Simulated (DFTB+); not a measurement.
# C4H3P (SMILES C#CP1C=C1): DFTB1

Aim: the energy change on altering one bond length of C4H3P at DFTB1, from 2 runs. 

The results are computed with DFTB+ 25.1.

1 further run of the same task is left out (set aside as unsound or not needed).

### 1 Starting point

C4H3P has 8 atoms, charge 0, and is taken as a singlet. As SMILES, `C#CP1C=C1`. Geometry: relaxed at GFN2-xTB.

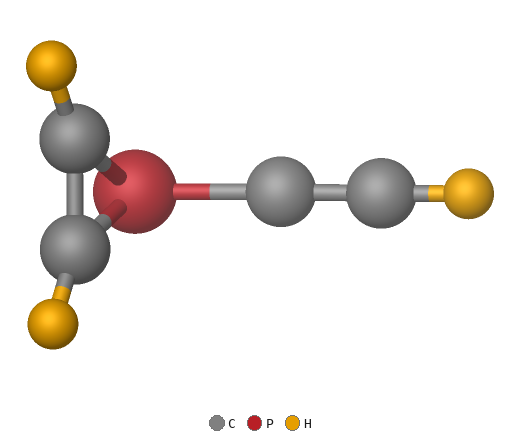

The structure, seen from a chosen angle (carbon grey, phosphorus red, hydrogen amber).

### 2 Energy and gradient at DFTB1

Input file dftb_in.hsd:

```
# DFTB1 energy and gradient
Geometry = GenFormat {
  8 C
  C P H
     1  1     -0.094750      1.778420      1.493000
     2  1      0.110510      0.655630      1.111820
     3  2      0.429630     -1.047030      0.697950
     4  1      0.645410     -0.883240     -1.122950
     5  1     -0.591690     -1.184300     -0.827490
     6  3     -0.273260      2.770840      1.792230
     7  3      1.332890     -0.694500     -1.917360
     8  3     -1.558740     -1.395830     -1.227210
}

Hamiltonian = DFTB {
  SCC = No
  SlaterKosterFiles = Type2FileNames {
    Prefix = "slakos/"
    Separator = ""
    Suffix = ".spl"
    LowerCaseTypeName = Yes
  }
  MaxAngularMomentum {
    C = "p"
    P = "d"
    H = "s"
  }
  Filling = Fermi {
    Temperature [K] = 300
  }
}

Analysis {
  PrintForces = Yes
}

Options {
  WriteResultsTag = Yes
}

ParserOptions {
  ParserVersion = 14
}
```

The run is started by

```sh
$ dftb+ > output.log
```

The program printed:

```text
|  DFTB+ development version (commit: a23bfb2)

Reading input file 'dftb_in.hsd'
Parser version: 14

--------------------------------------------------------------------------------
Reading SK-files:
./slakos/cc.spl
./slakos/cp.spl
./slakos/ch.spl
./slakos/pp.spl
./slakos/ph.spl
./slakos/hh.spl
Done.

Processed input in HSD format written to 'dftb_pin.hsd'

Starting initialization...
--------------------------------------------------------------------------------
OpenMP threads:              1
Chosen random seed:          159523562
Current stacksize:           unlimited
Mode:                        Static calculation
Self consistent charges:     No
Spin polarisation:           No
Nr. of up electrons:            12.000000
Nr. of down electrons:          12.000000
Periodic boundaries:         No
Electronic solver:           Relatively robust
Electronic temperature:              0.950045E-03 H      0.258520E-01 eV
Included shells:             C:  s, p
                             P:  s, p, d
                             H:  s
Extra options:
                             Mulliken analysis
                             Force calculation
Force type                   original

--------------------------------------------------------------------------------

***  Geometry step: 0

Total Energy:                       -9.6630727149 H         -262.9456 eV
Extrapolated to 0K:                 -9.6630727149 H         -262.9456 eV
Total Mermin free energy:           -9.6630727149 H         -262.9456 eV
Force related energy:               -9.6630727149 H         -262.9456 eV

--------------------------------------------------------------------------------
--------------------------------------------------------------------------------
--------------------------------------------------------------------------------
Missing                                +       0.00 (100.0%)       0.00 (100.0%)
Total                                  =       0.00 (100.0%)       0.00 (100.0%)
--------------------------------------------------------------------------------
```

detailed.out:

```text
Fermi distribution function

 Total charge:    -0.00000000

 Atomic gross charges (e)
 Atom           Charge
    1      -0.18874621
    2      -0.22654928
    3       0.08612658
    4      -0.12912154
    5      -0.12908633
    6       0.22705121
    7       0.18016902
    8       0.18015655

Nr. of electrons (up):     24.00000000
Atom populations (up)
 Atom       Population
    1       4.18874621
    2       4.22654928
    3       4.91387342
    4       4.12912154
    5       4.12908633
    6       0.77294879
    7       0.81983098
    8       0.81984345

l-shell populations (up)
 Atom Sh.   l       Population
    1   1   0       1.28848241
    1   2   1       2.90026380
    2   1   0       1.30620968
    2   2   1       2.92033960
    3   1   0       1.66665498
    3   2   1       2.96841709
    3   3   2       0.27880135
    4   1   0       1.29617045
    4   2   1       2.83295110
    5   1   0       1.29620808
    5   2   1       2.83287825
    6   1   0       0.77294879
    7   1   0       0.81983098
    8   1   0       0.81984345

Orbital populations (up)
 Atom Sh.   l   m       Population  Label
    1   1   0   0       1.28848241  s
    1   2   1  -1       0.95333005  p_y
    1   2   1   0       0.97155717  p_z
    1   2   1   1       0.97537658  p_x
    2   1   0   0       1.30620968  s
    2   2   1  -1       0.93952688  p_y
    2   2   1   0       0.99176369  p_z
    2   2   1   1       0.98904903  p_x
    3   1   0   0       1.66665498  s
    3   2   1  -1       0.94669970  p_y
    3   2   1   0       0.85979692  p_z
    3   2   1   1       1.16192047  p_x
    3   3   2  -2       0.04201448  d_xy
    3   3   2  -1       0.15863627  d_yz
    3   3   2   0      -0.00762487  d_z2
    3   3   2   1       0.05225227  d_xz
    3   3   2   2       0.03352320  d_x2-y2
    4   1   0   0       1.29617045  s
    4   2   1  -1       0.91691605  p_y
    4   2   1   0       0.91374189  p_z
    4   2   1   1       1.00229315  p_x
    5   1   0   0       1.29620808  s
    5   2   1  -1       0.91748879  p_y
    5   2   1   0       0.98536502  p_z
    5   2   1   1       0.93002444  p_x
    6   1   0   0       0.77294879  s
    7   1   0   0       0.81983098  s
    8   1   0   0       0.81984345  s

Fermi level:                        -0.1767733194 H           -4.8102 eV
Band energy:                       -10.0703110059 H         -274.0271 eV
TS:                                  0.0000000000 H            0.0000 eV
Band free energy (E-TS):           -10.0703110059 H         -274.0271 eV
Extrapolated E(0K):                -10.0703110059 H         -274.0271 eV
Output electrons (q):     24.0000000000

Energy H0:                         -10.0703110059 H         -274.0271 eV
Total Electronic energy:           -10.0703110059 H         -274.0271 eV
Repulsive energy:                    0.4072382910 H           11.0815 eV
Total energy:                       -9.6630727149 H         -262.9456 eV
Extrapolated to 0:                  -9.6630727149 H         -262.9456 eV
Total Mermin free energy:           -9.6630727149 H         -262.9456 eV
Force related energy:               -9.6630727149 H         -262.9456 eV

Non-constrained calculation

Non-SCC calculation

Total Forces
    1     -0.001520791670      0.010514537202      0.004784968905
    2      0.004430014711     -0.016962834104      0.000072314480
    3      0.002244305631     -0.006717116303      0.002122464519
    4      0.017239356280     -0.000403283049      0.002658203066
    5     -0.012459720228     -0.007573638648      0.009594485848
    6     -0.003933712239      0.021048125204      0.006220805054
    7      0.009266988867      0.003038936799     -0.015697299330
    8     -0.015266441352     -0.002944727102     -0.009755942541

Maximal derivative component:        0.210481E-01 au

Dipole moment:   -0.15084300   -0.10380287   -0.72067380 au
Dipole moment:   -0.38340469   -0.26384060   -1.83177025 Debye
```

Wall time 0.08 s (1 thread of Intel Xeon Platinum 8259CL at 2.50GHz (Skylake/Cascade Lake), shared host).

### 3 The distorted shape, same level

Input file mol.xyz:

```xyz
8

C      0.050302     1.810148     1.552956
C      0.255562     0.687358     1.171776
P      0.574682    -1.015302     0.757906
C      0.790462    -0.851512    -1.062994
C     -0.446638    -1.152572    -0.767534
H     -0.128208     2.802568     1.852186
H      1.477942    -0.662772    -1.857404
H     -1.558740    -1.395830    -1.227210
```

Input file dftb_in.hsd:

```
Geometry = xyzFormat {
  <<< "mol.xyz"
}

Hamiltonian = DFTB {
  SCC = No
  SlaterKosterFiles = Type2FileNames {
    Prefix = "slakos/"
    Separator = ""
    Suffix = ".spl"
    LowerCaseTypeName = Yes
  }
  MaxAngularMomentum = {
    C = "p"
    P = "d"
    H = "s"
  }
  Filling = Fermi {
    Temperature [Kelvin] = 300
  }
}

Analysis = {
  PrintForces = Yes
}

Options = {
  WriteResultsTag = Yes
}

ParserOptions = {
  ParserVersion = 14
}
```

The run is started by

```sh
$ dftb+ > run.log
```

The program printed:

```text
|  DFTB+ development version (commit: a23bfb2)

Reading input file 'dftb_in.hsd'
Parser version: 14

--------------------------------------------------------------------------------
Reading SK-files:
./slakos/cc.spl
./slakos/cp.spl
./slakos/ch.spl
./slakos/pp.spl
./slakos/ph.spl
./slakos/hh.spl
Done.

Processed input in HSD format written to 'dftb_pin.hsd'

Starting initialization...
--------------------------------------------------------------------------------
OpenMP threads:              1
Chosen random seed:          159523652
Current stacksize:           unlimited
Mode:                        Static calculation
Self consistent charges:     No
Spin polarisation:           No
Nr. of up electrons:            12.000000
Nr. of down electrons:          12.000000
Periodic boundaries:         No
Electronic solver:           Relatively robust
Electronic temperature:              0.950045E-03 H      0.258520E-01 eV
Included shells:             C:  s, p
                             P:  s, p, d
                             H:  s
Extra options:
                             Mulliken analysis
                             Force calculation
Force type                   original

--------------------------------------------------------------------------------

***  Geometry step: 0

Total Energy:                       -9.6553839341 H         -262.7364 eV
Extrapolated to 0K:                 -9.6553839341 H         -262.7364 eV
Total Mermin free energy:           -9.6553839341 H         -262.7364 eV
Force related energy:               -9.6553839341 H         -262.7364 eV

--------------------------------------------------------------------------------
--------------------------------------------------------------------------------
--------------------------------------------------------------------------------
Missing                                +       0.00 (100.0%)       0.00 (100.0%)
Total                                  =       0.00 (100.0%)       0.00 (100.0%)
--------------------------------------------------------------------------------
```

detailed.out:

```text
Fermi distribution function

 Total charge:    -0.00000000

 Atomic gross charges (e)
 Atom           Charge
    1      -0.18705712
    2      -0.22671812
    3       0.10048340
    4      -0.12392488
    5      -0.14715459
    6       0.22705170
    7       0.17989794
    8       0.17742166

Nr. of electrons (up):     24.00000000
Atom populations (up)
 Atom       Population
    1       4.18705712
    2       4.22671812
    3       4.89951660
    4       4.12392488
    5       4.14715459
    6       0.77294830
    7       0.82010206
    8       0.82257834

l-shell populations (up)
 Atom Sh.   l       Population
    1   1   0       1.28848183
    1   2   1       2.89857529
    2   1   0       1.30619642
    2   2   1       2.92052170
    3   1   0       1.66672010
    3   2   1       2.95167035
    3   3   2       0.28112615
    4   1   0       1.29647954
    4   2   1       2.82744534
    5   1   0       1.32923254
    5   2   1       2.81792204
    6   1   0       0.77294830
    7   1   0       0.82010206
    8   1   0       0.82257834

Orbital populations (up)
 Atom Sh.   l   m       Population  Label
    1   1   0   0       1.28848183  s
    1   2   1  -1       0.95325377  p_y
    1   2   1   0       0.97153804  p_z
    1   2   1   1       0.97378348  p_x
    2   1   0   0       1.30619642  s
    2   2   1  -1       0.93951802  p_y
    2   2   1   0       0.99175246  p_z
    2   2   1   1       0.98925122  p_x
    3   1   0   0       1.66672010  s
    3   2   1  -1       0.94611582  p_y
    3   2   1   0       0.85977064  p_z
    3   2   1   1       1.14578389  p_x
    3   3   2  -2       0.04217579  d_xy
    3   3   2  -1       0.15872091  d_yz
    3   3   2   0      -0.00743209  d_z2
    3   3   2   1       0.05345403  d_xz
    3   3   2   2       0.03420751  d_x2-y2
    4   1   0   0       1.29647954  s
    4   2   1  -1       0.91671130  p_y
    4   2   1   0       0.91463336  p_z
    4   2   1   1       0.99610068  p_x
    5   1   0   0       1.32923254  s
    5   2   1  -1       0.91728754  p_y
    5   2   1   0       0.97989652  p_z
    5   2   1   1       0.92073798  p_x
    6   1   0   0       0.77294830  s
    7   1   0   0       0.82010206  s
    8   1   0   0       0.82257834  s

Fermi level:                        -0.1777377969 H           -4.8365 eV
Band energy:                       -10.0430007314 H         -273.2840 eV
TS:                                  0.0000000000 H            0.0000 eV
Band free energy (E-TS):           -10.0430007314 H         -273.2840 eV
Extrapolated E(0K):                -10.0430007314 H         -273.2840 eV
Output electrons (q):     24.0000000000

Energy H0:                         -10.0430007314 H         -273.2840 eV
Total Electronic energy:           -10.0430007314 H         -273.2840 eV
Repulsive energy:                    0.3876167973 H           10.5476 eV
Total energy:                       -9.6553839341 H         -262.7364 eV
Extrapolated to 0:                  -9.6553839341 H         -262.7364 eV
Total Mermin free energy:           -9.6553839341 H         -262.7364 eV
Force related energy:               -9.6553839341 H         -262.7364 eV

Non-constrained calculation

Non-SCC calculation

Total Forces
    1     -0.001522964125      0.010545258070      0.004792867650
    2      0.004444657641     -0.017108154472      0.000073847869
    3      0.001826139606     -0.006727536567      0.003537925406
    4      0.016920372828     -0.000283608414     -0.000271453896
    5     -0.079196483228     -0.022370284215     -0.016157662254
    6     -0.003933439381      0.021048406485      0.006220612287
    7      0.009335635663      0.003030874989     -0.015561145030
    8      0.052126080996      0.011865044124      0.017365007968

Maximal derivative component:        0.791965E-01 au

Dipole moment:   -0.15424383   -0.09804419   -0.69287673 au
Dipole moment:   -0.39204873   -0.24920350   -1.76111714 Debye
```

Run time: 0.08 s. Hardware: 1 thread of Intel Xeon Platinum 8259CL at 2.50GHz (Skylake/Cascade Lake), shared host.

### 4 Results

Level: DFTB1.

```
                                                         quantity        value
                                        first shape: total energy  -9.66307 Eh
                                       first shape: dipole moment       1.89 D
                                         first shape: HOMO energy     -6.90 eV
                                         first shape: LUMO energy     -2.72 eV
                                       first shape: HOMO–LUMO gap      4.18 eV
                            first shape: largest force on an atom   1.147 eV/Å
                                    distorted shape: total energy  -9.65538 Eh
                                   distorted shape: dipole moment       1.82 D
                                     distorted shape: HOMO energy     -6.90 eV
                                     distorted shape: LUMO energy     -2.77 eV
                                   distorted shape: HOMO–LUMO gap      4.13 eV
                        distorted shape: largest force on an atom   4.313 eV/Å
energy change with the C5–H8 bond stretched from 1.068 to 1.228 Å     0.209 eV
```

**Reading.** With the C5–H8 bond stretched from 1.068 to 1.228 Å the energy rises by 0.21 eV (20.2 kJ/mol). The first shape isn't relaxed at this level, so the change isn't measured from a minimum. The largest force (first shape) is 1.15 eV/Å: the shape isn't a stationary point for this species at this level. The dipole (first shape) comes from point charges on the atoms alone, without atomic dipoles, so it is partial. The dipole (distorted shape) comes from point charges on the atoms alone, without atomic dipoles, so it is partial.
